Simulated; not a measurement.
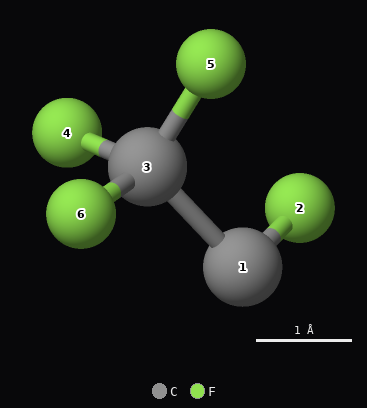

The structure (ball-and-stick view, seen at a tilt; atoms are numbered from 1 in the order of the input).

**Run report: C$_{2}$F$_{4}$, single-point calculation**

The run: single-point calculation of C$_{2}$F$_{4}$. Method and program: B2PLYP/def2-SVP, RKS.

The geometry was optimised with r2SCAN/def2-SVP.

Output:
```
Functional definition: B2PLYP
  name "B2PLYP"
  parameter a = 0.53
  parameter c = 0.27
  exchange = (1 - a)*b88_x + a*exact_x
  correlation = (1 - c)*lyp_c + c*(mp2_os + mp2_ss)
815 factors; integrals over basis functions are off by at most 1.2e-3 eV
mean field evaluation 1: about -12906.0369 eV, gradient 4.0e1 eV
mean field evaluation 2: about -12906.3953 eV, gradient 4.1e1 eV
mean field evaluation 4: about -12909.0235 eV, gradient 3.0e0 eV
mean field evaluation 8: about -12909.0553 eV, gradient 4.6e-1 eV
mean field evaluation 16: about -12909.0557 eV, gradient 1.0e-4 eV
mean field -12909.05565713 eV, -474.3990453273 hartree, gradient 5.1e-6 eV, S^2 0.000000; 0 other end points of the search recorded, 0 dependent functions left out; unrestricted orbitals would lower it
6 core orbitals not correlated: weight in the atoms' cores, before any rotation towards them, 1.000 or more for the frozen orbitals, at most 0.000 for the correlated occupied ones
reference -12909.05573991 eV, -474.3990483694 hartree; 18, 18 occupied and 60, 60 virtual orbitals, 815 factors
second order -31.62748472 eV of doubles, -0.00000000 eV of singles
Total energy: -12917.59516078 eV, -474.7128662983 hartree
```

This output came from the following input.

The input:
```yaml
basis:
  gaussian:
    orbitals: def2-SVP
crystal:
  periodic: [false, false, false]
  atoms:
    - {symbol: C, position_ang: [0.060852, 0.052748, -0.533585]}
    - {symbol: F, position_ang: [-0.682712, 0.244811, -1.580631]}
    - {symbol: C, position_ang: [-0.961155, 0.027152, 0.634662]}
    - {symbol: F, position_ang: [-1.837539, -0.969377, 0.444169]}
    - {symbol: F, position_ang: [-1.621713, 1.192797, 0.681936]}
    - {symbol: F, position_ang: [-0.341223, -0.161911, 1.791468]}
correlation:
  frozen_orbitals: {C: 1, F: 1}
hamiltonian:
  xc: {name: B2PLYP}
```

Launch command:
```bash
dft run input.yaml --threads 8 --pin off --max-ram 17400MiB --events-out events.jsonl --progress --plain --runs-dir runs
```

Summary:

```json
{"quantity": "outcome", "value": "converged"}
{"quantity": "total energy", "value": "−474.712866 hartree"}
{"quantity": "SCF energy", "value": "−474.399048 hartree"}
{"quantity": "basis functions", "value": "84"}
{"quantity": "SCF solution under orbital rotations", "value": "stable within restricted orbitals"}
{"quantity": "hardware", "value": "8 threads of Arm Neoverse V2, 24 GiB of memory available, shared host"}
{"quantity": "wall time", "value": "0.52 s (CPU time 3.1 s)"}
{"quantity": "peak memory", "value": "0.15 GiB"}
```
